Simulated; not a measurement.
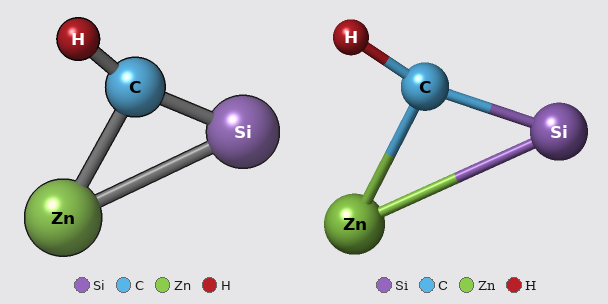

Both panels show the same species.

State: neutral, doublet. The computed structure is the end point of a PBE0-D4/def2-TZVP optimisation. No frequency run is at hand to confirm it as a minimum.

Description:

The molecule is CHSiZn. This geometry has Cs symmetry. It is an open-shell species. All atoms lie on one plane. Coordination, clear cases only: 1 C T-shaped.

More results for the same structure follow; atom numbers are the same in all pictures, views and colours differ.

### Electronic properties

No frequency run is at hand to confirm it as a minimum. Level of theory: UHF-CCSD(T), frozen core with 3s3p of Cu, Zn/def2-TZVPP.

> What is the T1 diagnostic?

0.031.

> Estimate the ⟨S²⟩ of the determinant.

0.847.

### Charges

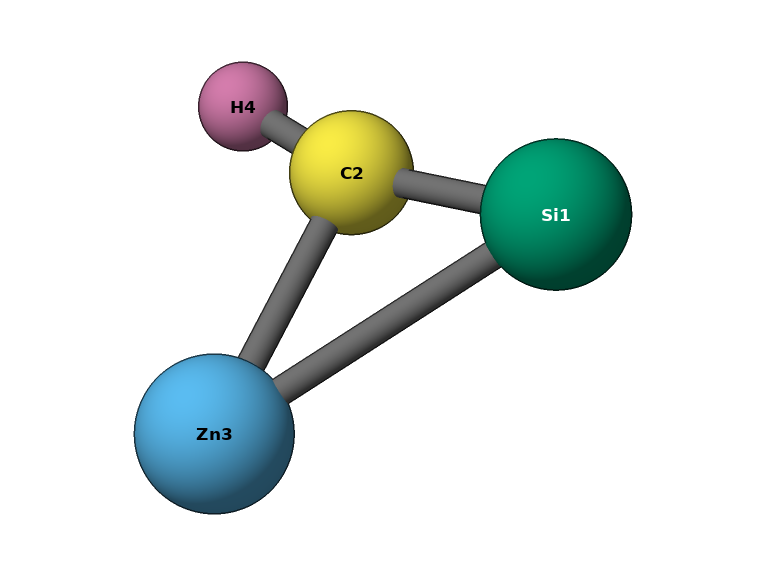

The questions are on Mulliken charges. No frequency run is at hand to confirm it as a minimum. Properties computed with UKS PBE0-D4/def2-TZVP.

List the Mulliken charges.

```csv
atom,value (e)
Si1,0.03
C2,−0.34
Zn3,0.14
H4,0.17
```

### Dipole moment

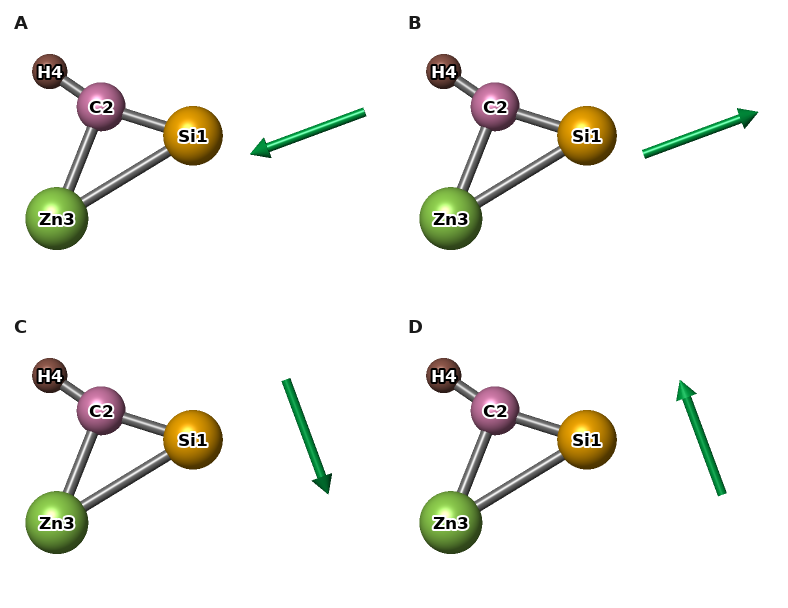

The same molecule four times, each with an arrow. No frequency run is at hand to confirm it as a minimum. Method: UKS PBE0-D4/def2-TZVP.

> Which arrow points along the dipole moment, from the negative to the positive end?

A. The dipole moment is 0.66 D; it points from the side of Si1 to the side of Zn3 (the outermost atoms at the two ends).

Mulliken values depend strongly on the basis set and can even reverse the polarity of a bond.

Timing: of two timed runs behind this (inputs of 4 atoms), the shorter took 33 s of wall time and the longer 84 s, on 2 threads of Arm Neoverse V2. For example: PBE0-D4/def2-TZVP, 33 s. Launch command: `dft run in.yaml --threads 2 --pin off --events-out ev --progress --plain --max-ram 4352MiB`. The hosts were shared with other jobs. The program was a development build.
